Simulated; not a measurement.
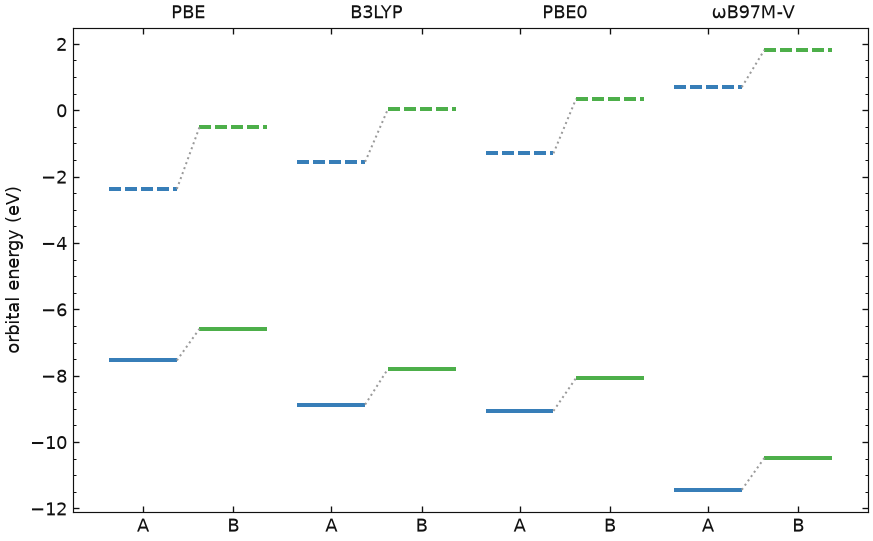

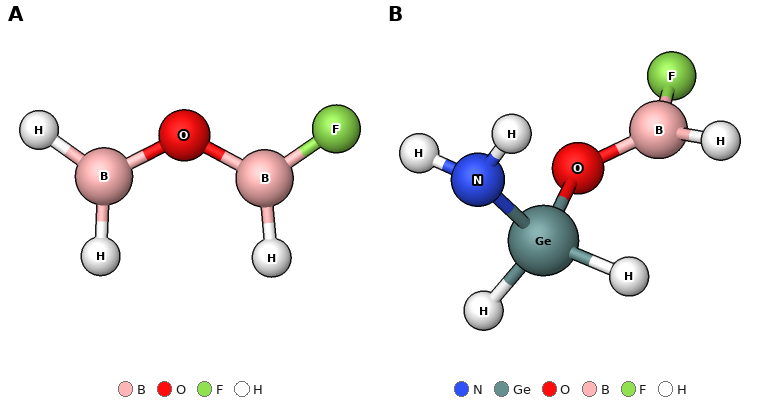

One change: A, B₂H₃OF (SMILES BOBF), becomes B, BGeNH₅OF (SMILES [NH2][GeH2][O]BF). BH₂ on O is replaced by GeNH₄ (bound through Ge). HOMO (solid) and LUMO (dashed) computed in def2-TZVPP at PBE0-D4/def2-TZVP geometries, both minima by their frequencies, gas phase. Empty levels above zero depend strongly on the basis.

Q: What does the change do to HOMO and LUMO?

A: PBE: the HOMO rises by 0.95 eV, the LUMO rises by 1.86 eV, and the separation goes from 5.17 to 6.07 eV. B3LYP: the HOMO rises by 1.07 eV, the LUMO rises by 1.58 eV, and the separation goes from 7.32 to 7.83 eV. PBE0: the HOMO rises by 1.00 eV, the LUMO rises by 1.64 eV, and the separation goes from 7.76 to 8.41 eV. ωB97M-V: the HOMO rises by 0.96 eV, the LUMO rises by 1.12 eV, and the separation goes from 12.14 to 12.30 eV.

Q: Do the functionals agree on the effect?

A: They agree on the direction for both levels; the HOMO shift lies between 0.95 and 1.07 eV and the LUMO shift between 1.12 and 1.86 eV, while the separations themselves differ by up to 7.0 eV between functionals.

Caveats: one conformer of each flexible molecule.
